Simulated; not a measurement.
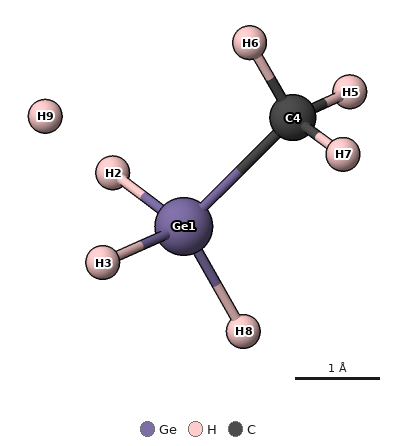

Fig. 1: The structure as given in the input (ball-and-stick view, seen at a tilt; atoms are numbered from 1 in the order of the input). Sticks mark near contacts. Bond lengths as drawn: C–Ge 1.95 Å, C–H 1.10 Å and Ge–H 1.54 to 1.57 Å.

# Molecular dynamics of CH$_{7}$Ge (part 1 of 3)

- system: CH$_{7}$Ge, multiplicity 2
- method: UKS PBE0-D4/def2-SVP

It belongs to a series of runs on one base structure; here: dynamics from the highest image of the converged band. Figures and captions count atoms from 1; the log counts them from 0 in places.

### The input
```yaml
crystal:
  periodic: [false, false, false]
  atoms:
    - { symbol: Ge, position_ang: [0.053624, 0.035499, -0.024915] }
    - { symbol: H, position_ang: [-0.08497, -0.081776, 1.537655] }
    - { symbol: H, position_ang: [1.552648, 0.143837, -0.369124] }
    - { symbol: C, position_ang: [-0.919077, 1.605947, -0.659159] }
    - { symbol: H, position_ang: [-1.985006, 1.524074, -0.401499] }
    - { symbol: H, position_ang: [-0.514528, 2.517506, -0.195928] }
    - { symbol: H, position_ang: [-0.827823, 1.696356, -1.751464] }
    - { symbol: H, position_ang: [-0.512475, -1.252051, -0.656569] }
    - { symbol: H, position_ang: [-0.247392, -0.148993, 3.067404] }
magnetization:
  spin_polarized: true
  initial_magnetization: 1
basis:
  gaussian: { orbitals: def2-SVP }
hamiltonian:
  xc: pbe0
  dispersion: d4
md:
  timestep: 0.5
  n_steps: 200
  ensemble: nve
  temperature: 300.0
  initial_velocities: maxwell_boltzmann
  seed: 8245
```

Run as:
```bash
dft run input.yaml --threads 2 --pin off --max-ram 3072MiB --backend cpu --events-out ev --progress --plain --runs-dir out
```

### Output
```
Engine: dft, aarch64-unknown-linux-gnu
Functional definition: PBE0
  parameter a = 0.25
  parameter kappa = 0.804
  parameter beta = 0.06672455060314922
  exchange = (1 - a)*pbe_x(kappa = kappa, mu = beta*pi^2/3) + a*exact_x
  correlation = pbe_c(beta = beta)
888 factors; integrals over basis functions are off by at most 3.9e-4 eV
mean field evaluation 1: about -57646.0916 eV, gradient 2.9e1 eV
mean field evaluation 2: about -57644.4184 eV, gradient 3.3e1 eV
mean field evaluation 4: about -57650.0273 eV, gradient 4.3e-1 eV
mean field evaluation 8: about -57650.0348 eV, gradient 9.7e-2 eV
mean field evaluation 16: about -57650.0349 eV, gradient 2.1e-5 eV
mean field -57650.03486723 eV, -2118.5997047737 hartree, gradient 2.1e-5 eV, S^2 0.753139; 0 other end points of the search recorded, 0 dependent functions left out
the calculation of the forces begins
reference -57650.03489822 eV, -2118.5997059125 hartree; 23, 22 occupied and 58, 59 virtual orbitals, 888 factors
md step     0: t =     0.00 fs  T =   300.0 K  F+E_penalty+E_count = -57650.13597365 eV  E_kin = 0.271446 eV  conserved = -57649.86452765 eV  (27 SCF iters)
these checks for a lower state are left out or cut short: starts, cluster_reference, orbital_swaps, neighbouring_geometries, increment
888 factors; integrals over basis functions are off by at most 4.2e-4 eV
mean field -57650.02771672 eV, -2118.5994419973 hartree, gradient 2.9e-5 eV, S^2 0.753266; 0 other end points of the search recorded, 0 dependent functions left out
the calculation of the forces begins
reference -57650.02774771 eV, -2118.5994431361 hartree; 23, 22 occupied and 58, 59 virtual orbitals, 888 factors
md step     1: t =     0.50 fs  T =   292.4 K  F+E_penalty+E_count = -57650.12894802 eV  E_kin = 0.264589 eV  conserved = -57649.86435862 eV  (26 SCF iters)
[... from here on the SCF iterations and repeated set-up lines of each step are left out, up to the last step ...]
md step     2: t =     1.00 fs  T =   272.2 K  F+E_penalty+E_count = -57650.11025988 eV  E_kin = 0.246258 eV  conserved = -57649.86400156 eV  (26 SCF iters)
md step     3: t =     1.50 fs  T =   245.1 K  F+E_penalty+E_count = -57650.08538708 eV  E_kin = 0.221810 eV  conserved = -57649.86357755 eV  (27 SCF iters)
md step     4: t =     2.00 fs  T =   218.5 K  F+E_penalty+E_count = -57650.06092843 eV  E_kin = 0.197718 eV  conserved = -57649.86321011 eV  (25 SCF iters)
md step     5: t =     2.50 fs  T =   198.5 K  F+E_penalty+E_count = -57650.04264621 eV  E_kin = 0.179651 eV  conserved = -57649.86299484 eV  (25 SCF iters)
md step     6: t =     3.00 fs  T =   188.9 K  F+E_penalty+E_count = -57650.03394193 eV  E_kin = 0.170965 eV  conserved = -57649.86297673 eV  (25 SCF iters)
md step     7: t =     3.50 fs  T =   190.1 K  F+E_penalty+E_count = -57650.03512539 eV  E_kin = 0.171982 eV  conserved = -57649.86314327 eV  (25 SCF iters)
md step     8: t =     4.00 fs  T =   199.1 K  F+E_penalty+E_count = -57650.04359291 eV  E_kin = 0.180157 eV  conserved = -57649.86343607 eV  (25 SCF iters)
md step     9: t =     4.50 fs  T =   211.1 K  F+E_penalty+E_count = -57650.05474568 eV  E_kin = 0.190973 eV  conserved = -57649.86377234 eV  (26 SCF iters)
md step    10: t =     5.00 fs  T =   220.2 K  F+E_penalty+E_count = -57650.06332262 eV  E_kin = 0.199260 eV  conserved = -57649.86406232 eV  (27 SCF iters)
md step    11: t =     5.50 fs  T =   221.8 K  F+E_penalty+E_count = -57650.06486252 eV  E_kin = 0.200644 eV  conserved = -57649.86421859 eV  (26 SCF iters)
md step    12: t =     6.00 fs  T =   213.2 K  F+E_penalty+E_count = -57650.05710360 eV  E_kin = 0.192933 eV  conserved = -57649.86417032 eV  (26 SCF iters)
md step    13: t =     6.50 fs  T =   195.8 K  F+E_penalty+E_count = -57650.04106025 eV  E_kin = 0.177166 eV  conserved = -57649.86389463 eV  (26 SCF iters)
md step    14: t =     7.00 fs  T =   174.4 K  F+E_penalty+E_count = -57650.02127577 eV  E_kin = 0.157814 eV  conserved = -57649.86346142 eV  (26 SCF iters)
md step    15: t =     7.50 fs  T =   156.5 K  F+E_penalty+E_count = -57650.00463679 eV  E_kin = 0.141596 eV  conserved = -57649.86304117 eV  (26 SCF iters)
md step    16: t =     8.00 fs  T =   149.0 K  F+E_penalty+E_count = -57649.99768349 eV  E_kin = 0.134841 eV  conserved = -57649.86284269 eV  (25 SCF iters)
md step    17: t =     8.50 fs  T =   155.3 K  F+E_penalty+E_count = -57650.00347238 eV  E_kin = 0.140494 eV  conserved = -57649.86297834 eV  (25 SCF iters)
md step    18: t =     9.00 fs  T =   173.0 K  F+E_penalty+E_count = -57650.01991091 eV  E_kin = 0.156532 eV  conserved = -57649.86337928 eV  (25 SCF iters)
md step    19: t =     9.50 fs  T =   195.6 K  F+E_penalty+E_count = -57650.04079530 eV  E_kin = 0.176958 eV  conserved = -57649.86383713 eV  (26 SCF iters)
md step    20: t =    10.00 fs  T =   215.3 K  F+E_penalty+E_count = -57650.05894749 eV  E_kin = 0.194812 eV  conserved = -57649.86413575 eV  (28 SCF iters)
md step    21: t =    10.50 fs  T =   227.0 K  F+E_penalty+E_count = -57650.06953317 eV  E_kin = 0.205374 eV  conserved = -57649.86415962 eV  (26 SCF iters)
md step    22: t =    11.00 fs  T =   229.9 K  F+E_penalty+E_count = -57650.07192728 eV  E_kin = 0.208011 eV  conserved = -57649.86391672 eV  (27 SCF iters)
md step    23: t =    11.50 fs  T =   227.9 K  F+E_penalty+E_count = -57650.06969662 eV  E_kin = 0.206195 eV  conserved = -57649.86350204 eV  (27 SCF iters)
md step    24: t =    12.00 fs  T =   227.8 K  F+E_penalty+E_count = -57650.06918455 eV  E_kin = 0.206134 eV  conserved = -57649.86305096 eV  (27 SCF iters)
md step    25: t =    12.50 fs  T =   237.3 K  F+E_penalty+E_count = -57650.07742006 eV  E_kin = 0.214717 eV  conserved = -57649.86270314 eV  (27 SCF iters)
md step    26: t =    13.00 fs  T =   262.3 K  F+E_penalty+E_count = -57650.09994350 eV  E_kin = 0.237360 eV  conserved = -57649.86258328 eV  (26 SCF iters)
md step    27: t =    13.50 fs  T =   305.2 K  F+E_penalty+E_count = -57650.13890603 eV  E_kin = 0.276106 eV  conserved = -57649.86280006 eV  (26 SCF iters)
md step    28: t =    14.00 fs  T =   362.6 K  F+E_penalty+E_count = -57650.19152149 eV  E_kin = 0.328063 eV  conserved = -57649.86345859 eV  (27 SCF iters)
md step    29: t =    14.50 fs  T =   424.2 K  F+E_penalty+E_count = -57650.24864067 eV  E_kin = 0.383853 eV  conserved = -57649.86478720 eV  (26 SCF iters)
md step    30: t =    15.00 fs  T =   469.3 K  F+E_penalty+E_count = -57650.29116992 eV  E_kin = 0.424597 eV  conserved = -57649.86657256 eV  (26 SCF iters, 3 dispersion substeps)
md step    31: t =    15.50 fs  T =   474.6 K  F+E_penalty+E_count = -57650.29795370 eV  E_kin = 0.429461 eV  conserved = -57649.86849300 eV  (26 SCF iters, 3 dispersion substeps)
md step    32: t =    16.00 fs  T =   422.1 K  F+E_penalty+E_count = -57650.25106974 eV  E_kin = 0.381951 eV  conserved = -57649.86911839 eV  (26 SCF iters, 3 dispersion substeps)
md step    33: t =    16.50 fs  T =   312.6 K  F+E_penalty+E_count = -57650.14908635 eV  E_kin = 0.282861 eV  conserved = -57649.86622510 eV  (27 SCF iters, 3 dispersion substeps)
md step    34: t =    17.00 fs  T =   202.3 K  F+E_penalty+E_count = -57650.04385883 eV  E_kin = 0.183048 eV  conserved = -57649.86081079 eV  (26 SCF iters, 3 dispersion substeps)
md step    35: t =    17.50 fs  T =   174.2 K  F+E_penalty+E_count = -57650.01664670 eV  E_kin = 0.157612 eV  conserved = -57649.85903430 eV  (27 SCF iters, 3 dispersion substeps)
md step    36: t =    18.00 fs  T =   254.3 K  F+E_penalty+E_count = -57650.09320084 eV  E_kin = 0.230066 eV  conserved = -57649.86313480 eV  (28 SCF iters, 3 dispersion substeps)
md step    37: t =    18.50 fs  T =   383.8 K  F+E_penalty+E_count = -57650.21471361 eV  E_kin = 0.347298 eV  conserved = -57649.86741572 eV  (28 SCF iters, 3 dispersion substeps)
md step    38: t =    19.00 fs  T =   490.8 K  F+E_penalty+E_count = -57650.31248064 eV  E_kin = 0.444110 eV  conserved = -57649.86837050 eV  (28 SCF iters, 3 dispersion substeps)
md step    39: t =    19.50 fs  T =   547.7 K  F+E_penalty+E_count = -57650.36287087 eV  E_kin = 0.495604 eV  conserved = -57649.86726667 eV  (27 SCF iters, 3 dispersion substeps)
md step    40: t =    20.00 fs  T =   562.7 K  F+E_penalty+E_count = -57650.37534288 eV  E_kin = 0.509154 eV  conserved = -57649.86618860 eV  (27 SCF iters, 3 dispersion substeps)
md step    41: t =    20.50 fs  T =   543.8 K  F+E_penalty+E_count = -57650.35730863 eV  E_kin = 0.492065 eV  conserved = -57649.86524405 eV  (27 SCF iters, 3 dispersion substeps)
md step    42: t =    21.00 fs  T =   505.7 K  F+E_penalty+E_count = -57650.32225388 eV  E_kin = 0.457559 eV  conserved = -57649.86469448 eV  (26 SCF iters, 3 dispersion substeps)
md step    43: t =    21.50 fs  T =   456.5 K  F+E_penalty+E_count = -57650.27729668 eV  E_kin = 0.413063 eV  conserved = -57649.86423409 eV  (27 SCF iters, 3 dispersion substeps)
md step    44: t =    22.00 fs  T =   403.7 K  F+E_penalty+E_count = -57650.22908808 eV  E_kin = 0.365306 eV  conserved = -57649.86378192 eV  (28 SCF iters, 3 dispersion substeps)
md step    45: t =    22.50 fs  T =   355.2 K  F+E_penalty+E_count = -57650.18470411 eV  E_kin = 0.321370 eV  conserved = -57649.86333376 eV  (28 SCF iters, 3 dispersion substeps)
md step    46: t =    23.00 fs  T =   318.5 K  F+E_penalty+E_count = -57650.15115527 eV  E_kin = 0.288218 eV  conserved = -57649.86293732 eV  (28 SCF iters, 3 dispersion substeps)
md step    47: t =    23.50 fs  T =   300.6 K  F+E_penalty+E_count = -57650.13460861 eV  E_kin = 0.271966 eV  conserved = -57649.86264227 eV  (27 SCF iters, 3 dispersion substeps)
md step    48: t =    24.00 fs  T =   306.3 K  F+E_penalty+E_count = -57650.13963316 eV  E_kin = 0.277170 eV  conserved = -57649.86246283 eV  (28 SCF iters, 3 dispersion substeps)
md step    49: t =    24.50 fs  T =   338.9 K  F+E_penalty+E_count = -57650.16901564 eV  E_kin = 0.306638 eV  conserved = -57649.86237761 eV  (28 SCF iters, 3 dispersion substeps)
md step    50: t =    25.00 fs  T =   399.8 K  F+E_penalty+E_count = -57650.22411078 eV  E_kin = 0.361725 eV  conserved = -57649.86238609 eV  (28 SCF iters, 3 dispersion substeps)
md step    51: t =    25.50 fs  T =   488.8 K  F+E_penalty+E_count = -57650.30487667 eV  E_kin = 0.442259 eV  conserved = -57649.86261758 eV  (28 SCF iters, 3 dispersion substeps)
md step    52: t =    26.00 fs  T =   601.8 K  F+E_penalty+E_count = -57650.40797145 eV  E_kin = 0.544498 eV  conserved = -57649.86347350 eV  (27 SCF iters, 3 dispersion substeps)
md step    53: t =    26.50 fs  T =   722.9 K  F+E_penalty+E_count = -57650.51990138 eV  E_kin = 0.654091 eV  conserved = -57649.86581033 eV  (27 SCF iters, 3 dispersion substeps)
md step    54: t =    27.00 fs  T =   811.6 K  F+E_penalty+E_count = -57650.60363603 eV  E_kin = 0.734354 eV  conserved = -57649.86928157 eV  (27 SCF iters, 3 dispersion substeps)
md step    55: t =    27.50 fs  T =   828.4 K  F+E_penalty+E_count = -57650.62421816 eV  E_kin = 0.749571 eV  conserved = -57649.87464722 eV  (26 SCF iters, 3 dispersion substeps)
md step    56: t =    28.00 fs  T =   709.6 K  F+E_penalty+E_count = -57650.51796446 eV  E_kin = 0.642075 eV  conserved = -57649.87588912 eV  (26 SCF iters, 3 dispersion substeps)
md step    57: t =    28.50 fs  T =   477.9 K  F+E_penalty+E_count = -57650.29745869 eV  E_kin = 0.432405 eV  conserved = -57649.86505389 eV  (27 SCF iters, 3 dispersion substeps)
md step    58: t =    29.00 fs  T =   323.4 K  F+E_penalty+E_count = -57650.14411048 eV  E_kin = 0.292608 eV  conserved = -57649.85150296 eV  (27 SCF iters, 3 dispersion substeps)
md step    59: t =    29.50 fs  T =   426.9 K  F+E_penalty+E_count = -57650.24548921 eV  E_kin = 0.386307 eV  conserved = -57649.85918194 eV  (24 SCF iters, 3 dispersion substeps)
md step    60: t =    30.00 fs  T =   688.7 K  F+E_penalty+E_count = -57650.49732608 eV  E_kin = 0.623187 eV  conserved = -57649.87413919 eV  (27 SCF iters, 3 dispersion substeps)
md step    61: t =    30.50 fs  T =   878.9 K  F+E_penalty+E_count = -57650.67225949 eV  E_kin = 0.795237 eV  conserved = -57649.87702228 eV  (27 SCF iters, 3 dispersion substeps)
md step    62: t =    31.00 fs  T =   909.5 K  F+E_penalty+E_count = -57650.69540644 eV  E_kin = 0.822906 eV  conserved = -57649.87250090 eV  (28 SCF iters, 3 dispersion substeps)
md step    63: t =    31.50 fs  T =   829.1 K  F+E_penalty+E_count = -57650.61853209 eV  E_kin = 0.750156 eV  conserved = -57649.86837646 eV  (27 SCF iters, 3 dispersion substeps)
md step    64: t =    32.00 fs  T =   689.0 K  F+E_penalty+E_count = -57650.48826422 eV  E_kin = 0.623437 eV  conserved = -57649.86482700 eV  (28 SCF iters, 3 dispersion substeps)
md step    65: t =    32.50 fs  T =   543.9 K  F+E_penalty+E_count = -57650.35503913 eV  E_kin = 0.492137 eV  conserved = -57649.86290233 eV  (29 SCF iters, 3 dispersion substeps)
md step    66: t =    33.00 fs  T =   431.4 K  F+E_penalty+E_count = -57650.25211396 eV  E_kin = 0.390378 eV  conserved = -57649.86173634 eV  (29 SCF iters, 3 dispersion substeps)
md step    67: t =    33.50 fs  T =   372.8 K  F+E_penalty+E_count = -57650.19834245 eV  E_kin = 0.337347 eV  conserved = -57649.86099576 eV  (28 SCF iters, 3 dispersion substeps)
md step    68: t =    34.00 fs  T =   381.1 K  F+E_penalty+E_count = -57650.20554300 eV  E_kin = 0.344859 eV  conserved = -57649.86068437 eV  (28 SCF iters, 3 dispersion substeps)
md step    69: t =    34.50 fs  T =   461.2 K  F+E_penalty+E_count = -57650.27837701 eV  E_kin = 0.417279 eV  conserved = -57649.86109808 eV  (30 SCF iters, 3 dispersion substeps)
md step    70: t =    35.00 fs  T =   604.5 K  F+E_penalty+E_count = -57650.40984776 eV  E_kin = 0.546995 eV  conserved = -57649.86285239 eV  (29 SCF iters, 3 dispersion substeps)
md step    71: t =    35.50 fs  T =   776.8 K  F+E_penalty+E_count = -57650.56982163 eV  E_kin = 0.702831 eV  conserved = -57649.86699060 eV  (28 SCF iters, 3 dispersion substeps)
md step    72: t =    36.00 fs  T =   911.3 K  F+E_penalty+E_count = -57650.69747295 eV  E_kin = 0.824527 eV  conserved = -57649.87294615 eV  (27 SCF iters, 3 dispersion substeps)
md step    73: t =    36.50 fs  T =   930.6 K  F+E_penalty+E_count = -57650.72161138 eV  E_kin = 0.841993 eV  conserved = -57649.87961828 eV  (27 SCF iters, 3 dispersion substeps)
md step    74: t =    37.00 fs  T =   758.2 K  F+E_penalty+E_count = -57650.56297648 eV  E_kin = 0.686000 eV  conserved = -57649.87697627 eV  (26 SCF iters, 3 dispersion substeps)
md step    75: t =    37.50 fs  T =   490.9 K  F+E_penalty+E_count = -57650.30240150 eV  E_kin = 0.444147 eV  conserved = -57649.85825440 eV  (26 SCF iters, 3 dispersion substeps)
md step    76: t =    38.00 fs  T =   408.5 K  F+E_penalty+E_count = -57650.22029415 eV  E_kin = 0.369634 eV  conserved = -57649.85066051 eV  (26 SCF iters, 3 dispersion substeps)
md step    77: t =    38.50 fs  T =   606.5 K  F+E_penalty+E_count = -57650.41783630 eV  E_kin = 0.548790 eV  conserved = -57649.86904646 eV  (26 SCF iters, 3 dispersion substeps)
md step    78: t =    39.00 fs  T =   841.7 K  F+E_penalty+E_count = -57650.64128416 eV  E_kin = 0.761604 eV  conserved = -57649.87967976 eV  (26 SCF iters, 3 dispersion substeps)
md step    79: t =    39.50 fs  T =   913.0 K  F+E_penalty+E_count = -57650.70198809 eV  E_kin = 0.826105 eV  conserved = -57649.87588269 eV  (26 SCF iters, 3 dispersion substeps)
md step    80: t =    40.00 fs  T =   833.4 K  F+E_penalty+E_count = -57650.62320498 eV  E_kin = 0.754034 eV  conserved = -57649.86917137 eV  (27 SCF iters, 3 dispersion substeps)
md step    81: t =    40.50 fs  T =   691.2 K  F+E_penalty+E_count = -57650.49019311 eV  E_kin = 0.625444 eV  conserved = -57649.86474919 eV  (29 SCF iters, 3 dispersion substeps)
md step    82: t =    41.00 fs  T =   546.4 K  F+E_penalty+E_count = -57650.35682222 eV  E_kin = 0.494381 eV  conserved = -57649.86244124 eV  (29 SCF iters, 3 dispersion substeps)
md step    83: t =    41.50 fs  T =   446.2 K  F+E_penalty+E_count = -57650.26525413 eV  E_kin = 0.403690 eV  conserved = -57649.86156448 eV  (30 SCF iters, 3 dispersion substeps)
md step    84: t =    42.00 fs  T =   408.1 K  F+E_penalty+E_count = -57650.23053449 eV  E_kin = 0.369259 eV  conserved = -57649.86127540 eV  (30 SCF iters, 3 dispersion substeps)
md step    85: t =    42.50 fs  T =   437.8 K  F+E_penalty+E_count = -57650.25746265 eV  E_kin = 0.396104 eV  conserved = -57649.86135891 eV  (30 SCF iters, 3 dispersion substeps)
md step    86: t =    43.00 fs  T =   532.7 K  F+E_penalty+E_count = -57650.34416312 eV  E_kin = 0.481991 eV  conserved = -57649.86217259 eV  (28 SCF iters, 3 dispersion substeps)
md step    87: t =    43.50 fs  T =   676.1 K  F+E_penalty+E_count = -57650.47642416 eV  E_kin = 0.611765 eV  conserved = -57649.86465923 eV  (28 SCF iters, 3 dispersion substeps)
md step    88: t =    44.00 fs  T =   818.4 K  F+E_penalty+E_count = -57650.61000309 eV  E_kin = 0.740542 eV  conserved = -57649.86946154 eV  (28 SCF iters, 3 dispersion substeps)
```

Cost: the PBE0-D4/def2-SVP dynamics run behind this (9 atoms in its input) took 6.8 min on 2 threads of Arm Neoverse V1, with a peak memory of 0.21 GiB. The host was shared with other jobs. The program was a development build.
